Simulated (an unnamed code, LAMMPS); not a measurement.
# Glassy 74SiO2-15ZnO-11Na2O (mol %) (77 atoms): a short ab initio trajectory, part 2 of 2

Wanted: a short trajectory of glassy 74SiO2-15ZnO-11Na2O (mol %) (77 atoms) with its pair distributions.

unnamed code; Kohn-Sham DFT, PBE, PAW (set soft_2), plane waves.

The cell: 20 Si, 4 Zn, 6 Na and 47 O. The quench rate of 50 K/ps is many orders above laboratory rates. The network of bonds at the start is that of the classical potential that made the cell. Sampling is at Γ alone, for a cell whose shortest periodic width is 10 Å.

So far: The starting structure; How the cell was made; Dynamics at 900 K.

## (3) Dynamics at 900 K (continued)

The trajectory, sampled:

```tsv
time (fs)	T (K)	potential (meV/atom)
0.0	888	0.0
20.0	662	39.3
40.0	630	56.5
60.0	831	42.0
80.0	660	71.9
100.0	870	63.6
120.0	900	57.3
140.0	834	66.4
159.0	918	67.7
179.0	955	77.8
199.0	791	91.6
219.0	749	83.4
239.0	820	59.6
259.0	889	62.1
279.0	772	72.7
299.0	797	54.0
```

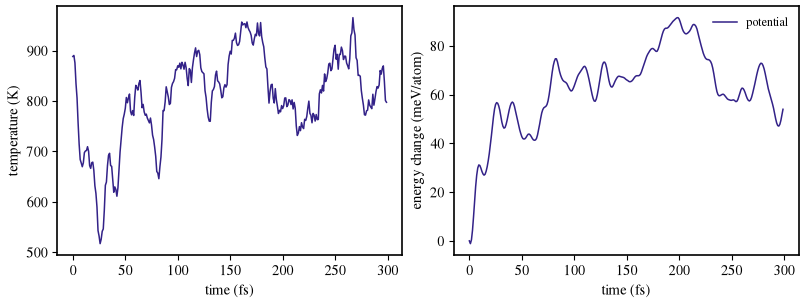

Temperature and energies against time.

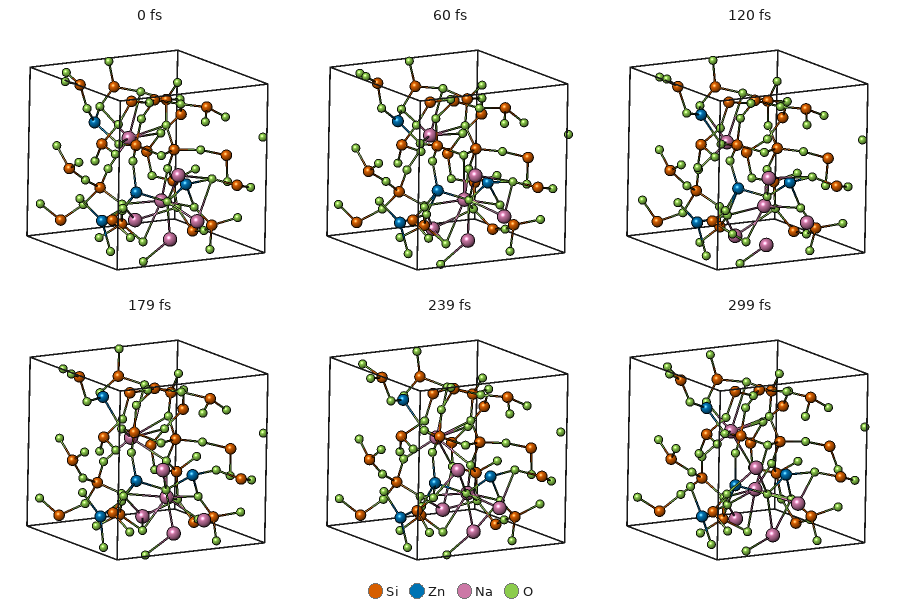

6 frames of the run. Bonds to atoms that aren't drawn are left out.

Mean square displacement from the first frame to the last: Si 0.054 Å², Zn 0.17 Å², Na 0.80 Å², O 0.11 Å².

Table of mean square displacement by time lag:

```tsv
time lag (fs)	Na (Å²)	O (Å²)	Si (Å²)	Zn (Å²)
1.0	1.0e-4	1.2e-4	6.6e-5	4.1e-5
13.0	0.0162	0.0169	0.00870	0.00657
25.0	0.0555	0.0445	0.0202	0.0227
44.0	0.147	0.0881	0.0312	0.0620
56.0	0.211	0.107	0.0357	0.0922
69.0	0.280	0.120	0.0389	0.127
81.0	0.340	0.128	0.0416	0.160
94.0	0.400	0.134	0.0448	0.195
106.0	0.448	0.138	0.0478	0.225
125.0	0.499	0.142	0.0505	0.264
137.0	0.517	0.144	0.0522	0.283
150.0	0.529	0.146	0.0535	0.300
```

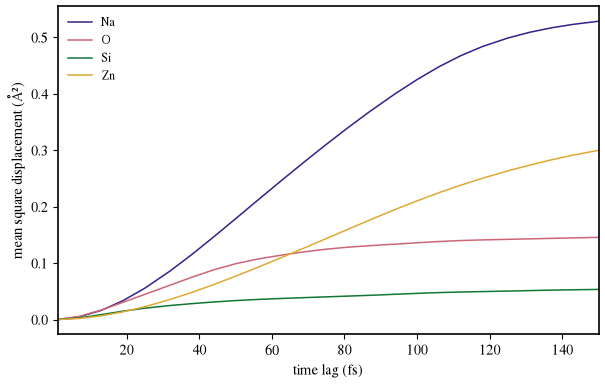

Mean square displacement, plotted against time lag.

Over the second half of 299 fs the temperature averages 847 K with swings of 64 K r.m.s. From first frame to last Na has the largest mean square displacement, 0.80 Å² at the end; the farthest move is 1.83 Å. The run spans 0.30 ps, too short for its means to be equilibrium values.

## (4) Local order late in the run

The g(r) is a mean over the second half.

Density 2.71 g/cm³, 13.62 Å³ an atom.

Mean of 14 frames. Pair distribution functions g(r), in bins of 0.2 Å:

```tsv
r (Å)	total	O-O	O-Si	O-Na	O-Zn	Si-Si	Si-Na
1.50	0.99	0.00	3.11	0.00	0.00	0.00	0.00
1.70	3.13	0.00	9.79	0.00	0.41	0.00	0.00
1.90	0.42	0.00	0.23	0.05	5.37	0.00	0.00
2.10	0.20	0.00	0.00	0.96	1.62	0.00	0.00
2.30	0.26	0.09	0.00	1.85	0.69	0.00	0.00
2.50	0.90	1.93	0.00	1.56	0.17	0.00	0.12
2.70	1.60	3.67	0.04	1.54	0.52	0.10	0.27
2.90	0.96	1.39	0.18	1.21	0.24	1.94	1.09
3.10	0.92	0.74	0.29	1.33	0.52	3.53	1.90
3.30	0.74	0.55	0.48	0.72	0.82	1.71	1.77
3.50	0.87	0.60	1.01	0.63	0.93	0.11	2.49
3.70	0.87	0.64	1.23	0.82	0.68	0.05	1.35
3.90	1.03	0.67	1.71	0.84	0.90	0.47	0.84
4.10	1.30	0.85	2.20	0.93	1.53	0.70	0.75
4.30	1.19	0.91	1.50	1.03	1.96	0.89	0.84
4.50	1.01	1.00	0.87	1.16	1.24	1.53	0.57
4.70	0.99	1.19	0.66	1.08	1.29	1.27	0.68
4.90	1.09	1.34	0.89	1.13	0.85	1.42	0.64
```

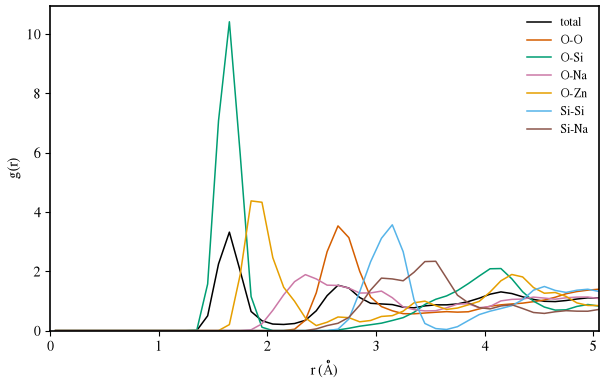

Pair distribution functions, lightly smoothed.

## (5) Single point at the last frame

The last frame is solved again with fuller output, to read the electronic structure of a thermally displaced geometry.

input.yaml

```yaml
crystal:
  lattice:
    - [10.16074, 0.0, 0.0]
    - [0.0, 10.16074, 0.0]
    - [0.0, 0.0, 10.16074]
  atoms:
    - { symbol: Si, position: [0.80745, 0.28161, 0.1201] }
    - { symbol: Si, position: [0.80052, 0.95408, 0.41984] }
    - { symbol: Si, position: [0.03332, 0.19512, 0.70088] }
    - { symbol: Si, position: [0.36268, 0.53376, 0.09812] }
    - { symbol: Si, position: [0.15303, 0.68496, 0.91221] }
    - { symbol: Si, position: [0.82278, 0.69891, 0.28919] }
    - { symbol: Si, position: [0.50711, 0.39339, 0.87744] }
    - { symbol: Si, position: [0.10051, 0.6906, 0.44767] }
    - { symbol: Si, position: [0.35313, 0.75683, 0.29726] }
    - { symbol: Si, position: [0.74969, 0.21897, 0.84272] }
    - { symbol: Si, position: [0.97633, 0.88924, 0.6346] }
    - { symbol: Si, position: [0.4455, 0.48726, 0.59189] }
    - { symbol: Si, position: [0.23969, 0.22327, 0.92835] }
    - { symbol: Si, position: [0.79185, 0.71999, 0.77677] }
    - { symbol: Si, position: [0.18445, 0.94238, 0.08048] }
    - { symbol: Si, position: [0.73274, 0.52066, 0.52242] }
    - { symbol: Si, position: [0.58069, 0.97855, 0.81455] }
    - { symbol: Si, position: [0.02314, 0.09265, 0.26345] }
    - { symbol: Si, position: [0.01276, 0.42628, 0.48502] }
    - { symbol: Si, position: [0.88305, 0.57239, 0.01391] }
    - { symbol: Zn, position: [0.29934, 0.30029, 0.35154] }
    - { symbol: Zn, position: [0.59769, 0.22798, 0.39858] }
    - { symbol: Zn, position: [0.10753, 0.34929, 0.17609] }
    - { symbol: Zn, position: [0.36711, 0.74235, 0.71302] }
    - { symbol: Na, position: [0.48978, 0.18527, 0.05977] }
    - { symbol: Na, position: [0.26937, 0.02588, 0.51299] }
    - { symbol: Na, position: [0.53931, 0.99425, 0.27998] }
    - { symbol: Na, position: [0.58095, 0.81761, 0.53914] }
    - { symbol: Na, position: [0.59973, 0.77466, 0.02736] }
    - { symbol: Na, position: [0.54042, 0.47195, 0.26909] }
    - { symbol: O, position: [0.09374, 0.82207, 0.53766] }
    - { symbol: O, position: [0.49158, 0.46805, 0.02309] }
    - { symbol: O, position: [0.07116, 0.42302, 0.34185] }
    - { symbol: O, position: [0.53161, 0.98018, 0.96498] }
    - { symbol: O, position: [0.47235, 0.91817, 0.70398] }
    - { symbol: O, position: [0.23335, 0.67469, 0.3607] }
    - { symbol: O, position: [0.9431, 0.2073, 0.17675] }
    - { symbol: O, position: [0.93381, 0.01316, 0.37447] }
    - { symbol: O, position: [0.5953, 0.43185, 0.53235] }
    - { symbol: O, position: [0.69555, 0.84072, 0.81466] }
    - { symbol: O, position: [0.83435, 0.87784, 0.55737] }
    - { symbol: O, position: [0.05902, 0.57141, 0.53874] }
    - { symbol: O, position: [0.39854, 0.28165, 0.87587] }
    - { symbol: O, position: [0.00991, 0.03871, 0.6773] }
    - { symbol: O, position: [0.97395, 0.70986, 0.34336] }
    - { symbol: O, position: [0.83246, 0.65373, 0.14567] }
    - { symbol: O, position: [0.88731, 0.42291, 0.06383] }
    - { symbol: O, position: [0.26086, 0.61342, 0.00922] }
    - { symbol: O, position: [0.77401, 0.60951, 0.90249] }
    - { symbol: O, position: [0.69406, 0.32067, 0.22612] }
    - { symbol: O, position: [0.43153, 0.63906, 0.57594] }
    - { symbol: O, position: [0.94356, 0.77915, 0.74836] }
    - { symbol: O, position: [0.88877, 0.24705, 0.76259] }
    - { symbol: O, position: [0.6504, 0.11231, 0.76169] }
    - { symbol: O, position: [0.04364, 0.2912, 0.56683] }
    - { symbol: O, position: [0.84573, 0.42149, 0.53127] }
    - { symbol: O, position: [0.14617, 0.14316, 0.34592] }
    - { symbol: O, position: [0.72411, 0.62992, 0.6501] }
    - { symbol: O, position: [0.16731, 0.33781, 0.00604] }
    - { symbol: O, position: [0.32306, 0.42354, 0.20851] }
    - { symbol: O, position: [0.16684, 0.20165, 0.7859] }
    - { symbol: O, position: [0.21271, 0.6764, 0.77751] }
    - { symbol: O, position: [0.41776, 0.8662, 0.39459] }
    - { symbol: O, position: [0.05668, 0.98095, 0.16809] }
    - { symbol: O, position: [0.78731, 0.17953, 0.99804] }
    - { symbol: O, position: [0.24863, 0.08459, 0.01004] }
    - { symbol: O, position: [0.47841, 0.49436, 0.75358] }
    - { symbol: O, position: [0.02818, 0.60732, 0.97635] }
    - { symbol: O, position: [0.15964, 0.84623, 0.95789] }
    - { symbol: O, position: [0.69469, 0.07014, 0.4361] }
    - { symbol: O, position: [0.35035, 0.38848, 0.51898] }
    - { symbol: O, position: [0.72934, 0.60243, 0.37649] }
    - { symbol: O, position: [0.43778, 0.65007, 0.19508] }
    - { symbol: O, position: [0.66205, 0.34292, 0.86129] }
    - { symbol: O, position: [0.75086, 0.84786, 0.30118] }
    - { symbol: O, position: [0.28332, 0.87314, 0.18405] }
    - { symbol: O, position: [0.44457, 0.18193, 0.30804] }
kpoints:
  mp_grid: { grid: [1, 1, 1] }
hamiltonian:
  xc: pbe
scf:
  occupations: { method: fixed }
output:
  forces: true
  stress: true
  populations: true
  dos:
    method: { smearing: { sigma: 0.08 } }
    de: 0.1
    projected: { site_lists: { Na: [Na], O: [O], Si: [Si], Zn: [Zn] } }
  eigenvalues: true
  write_density: true
  write_potential: true
  volumetric_format: npy
```

Started as:

```sh
$ dft run input.yaml --threads 4 --pin off --max-ram 8192MiB --backend cpu --events-out ev --progress --plain --runs-dir out
```

Numbers of over 12 decimals in the logs are rounded to 6 here.

Output:

```text
[...]
Crystal: 77 atoms, lattice volume = 1049.001 Å³
Basis set: ecut = 420 eV, 20377 PW (Γ), exchange–correlation on 144×144×144 points (8 copies of the dense FFT grid, shifted against one another)
Bands: 309, of which v1, the nominal top of the filled ones, is band 232 counted from 1 (231 counted from 0)
Symmetry: 1 space group operations
[...]
k-points: 1
[...]
SCF iter   1: F=—  HF=-61644.678986 eV  |F-HF|=—  |Δ(HF+E_count)|=         —  Δρ=2.46e-3  dr2=7.66e-2  ethr=1.77e-3  ⟨swp⟩=4.0  Hψ=1191  notcnv=0  defer=74
[...]
SCF iter  10: F=-61644.673080 eV  HF=-61644.673080 eV  |F-HF|=6.74e-9  |Δ(HF+E_count)|=   5.24e-8  Δρ=1.59e-6  dr2=2.57e-8  ethr=2.16e-11  ⟨swp⟩=19.0  Hψ=2900  notcnv=0
SCF 1 converged in 10 iterations: F = -61644.673080 eV  dr2 = 2.57e-8
[...]
SCF converged after 10 iterations
Free energy (F): -61644.673080 eV
[...]
Internal energy: -61644.673080 eV  (E = F + TS)
E sigma→0 (E₀):  -61644.673080 eV
Fermi energy:    3.952733 eV
[...]
--- Forces (eV/Å), atoms counted from 1 ---
  atom   1  Si     1.36308719     1.62372173     1.26884298
  atom   2  Si    -1.47384284     1.47891967    -0.81946760
  atom   3  Si    -1.78159957     2.24678071    -0.92923801
  atom   4  Si    -1.20171979    -0.24075083     1.51518292
  atom   5  Si     0.10442237     1.65802617     4.65715968
  atom   6  Si     1.40651748     1.78289619     3.17339750
  atom   7  Si     0.42507266     2.27480208    -1.49835575
  atom   8  Si    -1.20099288     0.64062724    -2.11000373
  atom   9  Si    -0.40702121     3.46754726    -1.41505193
  atom  10  Si     1.78638163    -2.70541426    -0.78283972
  atom  11  Si     0.30184082    -1.32938763    -1.18624138
  atom  12  Si     0.63922544    -1.70322933     0.26593063
  atom  13  Si     0.44098636     0.51611378    -0.61041575
  atom  14  Si    -1.34864182    -0.95448276    -1.15232022
[...]
atom  76  O      0.97258502    -1.22072470     0.45780972
  atom  77  O     -0.02186165     0.60698017     0.20419248
  max |Σ_I F_I| component: 8.34e-5 eV/Å
--- Stress (GPa, compression-positive) ---
        0.668661      -1.187956       0.854963
       -1.187956      -0.063271      -0.190605
        0.854962      -0.190606       0.724252
  P = ⅓ Tr σ = 0.4432 GPa (4.432 kbar)
--- Band table (eV) ---
[...]
--- Löwdin populations: 77 sites ---
  site symbol       q [e]
     0     Si      2.3396
     1     Si      2.3234
     2     Si      2.2207
[...]
76      O      7.2054
  spilling = 0.011287 (of n_electrons = 464.000000)
```

Elapsed: 12 s, on 4 threads of Arm Neoverse V2, shared host; peak memory 1.3 GiB; 45 s of CPU time.

Read from the output:

| Item | Value |
| --- | --- |
| free energy | -61644.6731 eV |
| free energy per atom | -800.5802 eV/atom |
| SCF cycles | 10 |
| pressure | 0.4432 GPa |
| r.m.s. force component | 1.271 eV/Å |
| longest force | 4.945 eV/Å |
| Fermi energy | 3.953 eV |
| gap (highest filled to lowest empty level) | 2.675 eV |
| spilling of the projection | 0.01129 |

Length of the force by element:

```tsv
element	coordination	atoms	mean length of the force (eV/Å)	spread	least	most
Na	all	6	0.634	0.397	0.071	1.23
O	all	47	1.74	1.05	0.252	4.69
Si	all	20	2.75	1.01	0.913	4.94
Zn	all	4	0.919	0.443	0.407	1.48
```

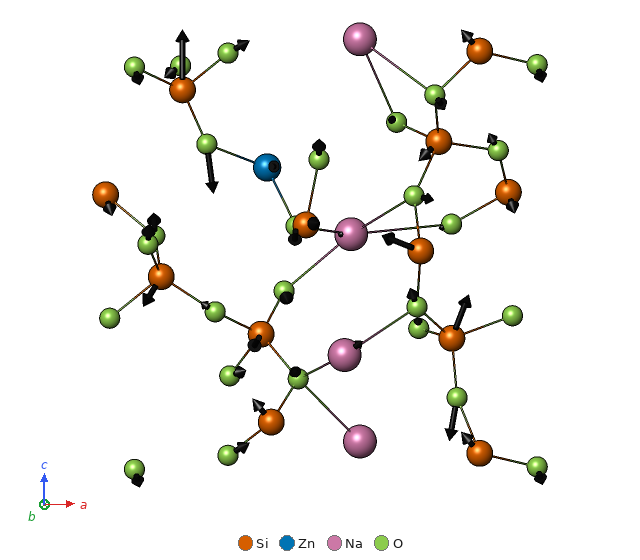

Forces as arrows; the longest in the cell is 4.94 eV/Å. Drawn is a slice 4 Å thick, seen along the normal of the ac plane. Bonds to atoms that aren't drawn are left out.

Löwdin charges by element (they lack the spilled electrons, 0.068 e an atom on average):

```tsv
element	coordination	atoms	mean charge (e)	spread	least	most
Na	all	6	0.797	0.018	0.782	0.833
O	all	47	-0.846	0.091	-1.21	-0.760
Si	all	20	1.72	0.052	1.60	1.79
Zn	all	4	1.48	0.0147	1.45	1.49
```

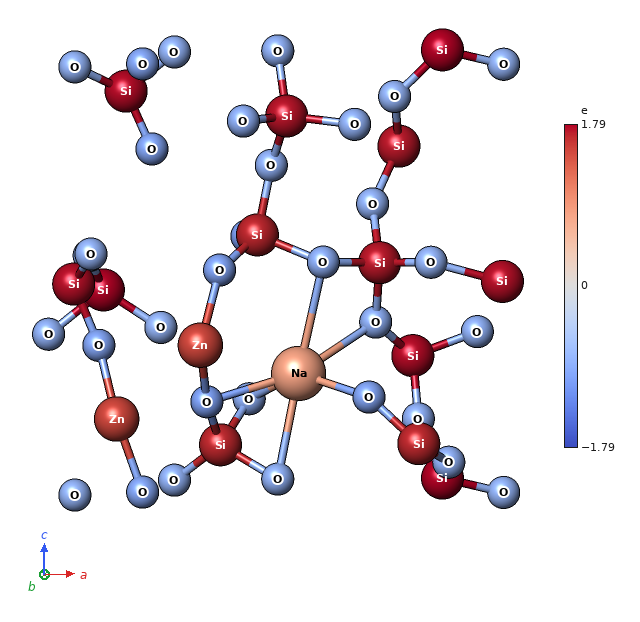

Atoms coloured by Löwdin charge. Drawn is a slice 5 Å thick, seen along the normal of the ac plane. Bonds to atoms that aren't drawn are left out.

Density of states as counts of states in windows of 1 eV (from the Fermi level), total and the larger projections:

```tsv
from (eV)	to (eV)	total	O p	Si p	Zn d
-10	-9	10.6	7.1	0.7	0.0
-9	-8	12.2	8.5	1.3	0.1
-8	-7	20.7	15.2	3.6	0.3
-7	-6	29.0	19.5	4.3	4.0
-6	-5	40.0	16.7	2.1	19.3
-5	-4	52.6	37.4	2.6	9.4
-4	-3	51.1	43.7	1.8	3.1
-3	-2	46.8	42.7	1.1	1.3
-2	-1	36.8	33.3	0.8	1.4
-1	0	15.8	14.2	0.2	0.7
0	1	0.5	0.5	0.0	0.0
1	2	0.0	0.0	0.0	0.0
2	3	2.0	0.1	0.0	0.0
3	4	2.0	0.3	0.1	0.0
4	5	9.4	1.3	1.4	0.0
```

The curve was stored every 0.10 eV, coarse against its broadening of 0.08 eV, so these counts are rough.

With fixed occupations the program's Fermi level is the highest filled level; weight inside the gap is the broadening of levels at its edges.

Between -26 and -10 eV lie 136 more states.

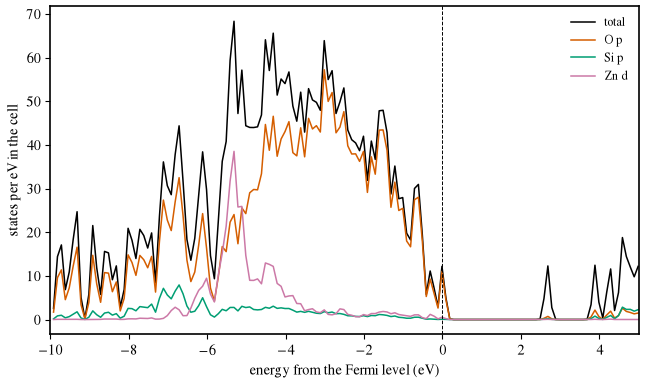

Total and projected density of states, with the broadening of the input.

The levels nearest the highest filled one (over half full), pooled over k-points and spins:

```tsv
level less the highest filled one (eV)	occupation
-0.729	2
-0.630	2
-0.605	2
-0.509	2
-0.281	2
0	2
2.68	0
3.89	0
4.26	0
4.57	0
4.66	0
4.82	0
```

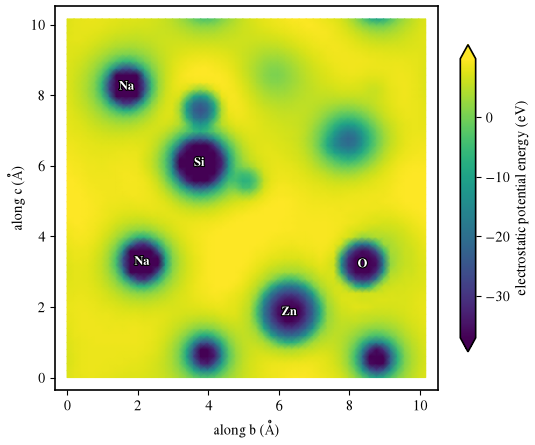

Electrostatic potential energy in the bc plane at fractional x = 0.581, with atoms of Si and Zn and Na and O within 0.2 Å of it. With pseudopotentials it is smooth inside the atoms' cores, unlike the true potential. The map starts off the cell's origin, so that atoms lie inside it.

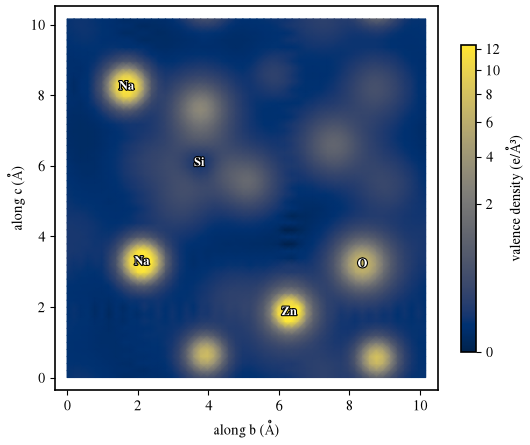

Valence density in the bc plane at fractional x = 0.581, with atoms of Si and Zn and Na and O within 0.2 Å of it. It is the smooth field of the valence electrons, not physical close to the nuclei. The map starts off the cell's origin, so that atoms lie inside it. The colour scale is stretched toward low values.

Mean Löwdin charges: Na +0.80, O -0.85, Si +1.72, Zn +1.48 e (they miss 1.1 % of the electrons, so they add up to more than the cell's charge).

A closer look about Si8, picked at random: 10 atoms, nearest first, numbered in the order of the input, with positions taken from that point.

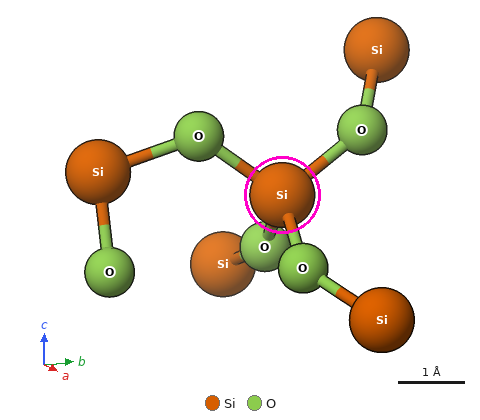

The atoms of the table, within 3.3 Å (arrows a, b, c point along x, y, z); some may hide others; the central atom is ringed.

```tsv
atom	x	y	z	distance (Å)	Löwdin charge (e)	Fx	Fy	Fz (eV/Å)
Si8	0.00	0.00	0.00	0.00	1.79	-1.20	0.64	-2.11
O42	-0.42	-1.21	0.93	1.58	-0.78	-0.02	-1.44	1.52
O31	-0.07	1.34	0.91	1.62	-0.80	0.06	2.03	1.50
O36	1.35	-0.16	-0.88	1.62	-0.76	-0.79	-0.29	0.54
O45	-1.29	0.20	-1.06	1.68	-0.80	-0.09	-0.07	0.23
Si19	-0.89	-2.69	0.38	2.86	1.73	-1.31	-1.09	1.41
O33	-0.30	-2.72	-1.08	2.94	-0.94	-0.42	-0.25	-0.96
Si11	-1.26	2.02	1.90	3.05	1.78	0.30	-1.33	-1.19
Si9	2.57	0.67	-1.53	3.06	1.64	-0.41	3.47	-1.42
Si6	-2.82	0.08	-1.61	3.25	1.75	1.41	1.78	3.17
```

## (6) Results

- mean temperature, second half: 846.6 K
- temperature swing, second half: 63.65 K
- free energy per atom: -800.5802 eV/atom
- pressure: 0.4432 GPa
- r.m.s. force component: 1.271 eV/Å
- gap (highest filled to lowest empty level): 2.675 eV
- wall time of the 2 DFT runs: 26 min

**Reading.** Over the second half of 299 fs the temperature averages 847 K with swings of 64 K r.m.s. The run spans 0.30 ps, too short for its means to be equilibrium values. The highest filled and lowest empty levels differ by 2.68 eV (at Γ alone); a semilocal functional tends to put such gaps too low. In a disordered cell it changes from sample to sample, and tail or defect levels can set it.

Caveats: The pressure of a single frame lacks the kinetic term, about 0.86 GPa here.

[Logs are printed without paths, hosts, clocks, repeated set-up lines and the standing remarks that a program may print on its own settings, such as how far it seeks lower states.]

[Hosts, paths, dates, database ids (printed as entryN), source tags and the programs' standing remarks are cut or masked in the printed files.]
